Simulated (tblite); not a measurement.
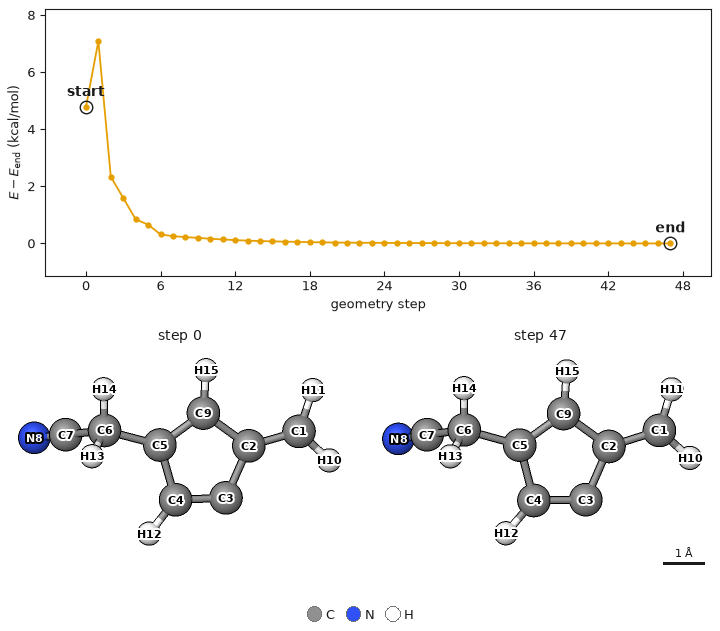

First and last geometry of a relaxation of C8H6N (multiplicity 2), with the history of the run. The picture is a ball-and-stick view, seen at a tilt.

Level of theory: GFN2-xTB geometry optimisation, gas phase in tblite. 

### What do the curves and the structures tell?

It converged. After 47 geometry steps the energy has fallen by 4.78 kcal/mol. H12 moves most after the best rigid fit: 0.12 Å. Largest moves by element: H 0.12 Å, N 0.11 Å, C 0.07 Å. Among the contacts that change: C3–C4 1.291 → 1.327 Å, C2–C3 1.419 → 1.452 Å, C6–C7 1.471 → 1.444 Å, C7–N8 1.168 → 1.143 Å. Among the angles between lasting bonds that change: C3–C4–H12 125.7° → 129.6°, C5–C4–H12 126.8° → 123.8°, H13–C6–H14 106.2° → 109.1°. Cost: 0.4 s on 1 thread of AMD EPYC (shared host).
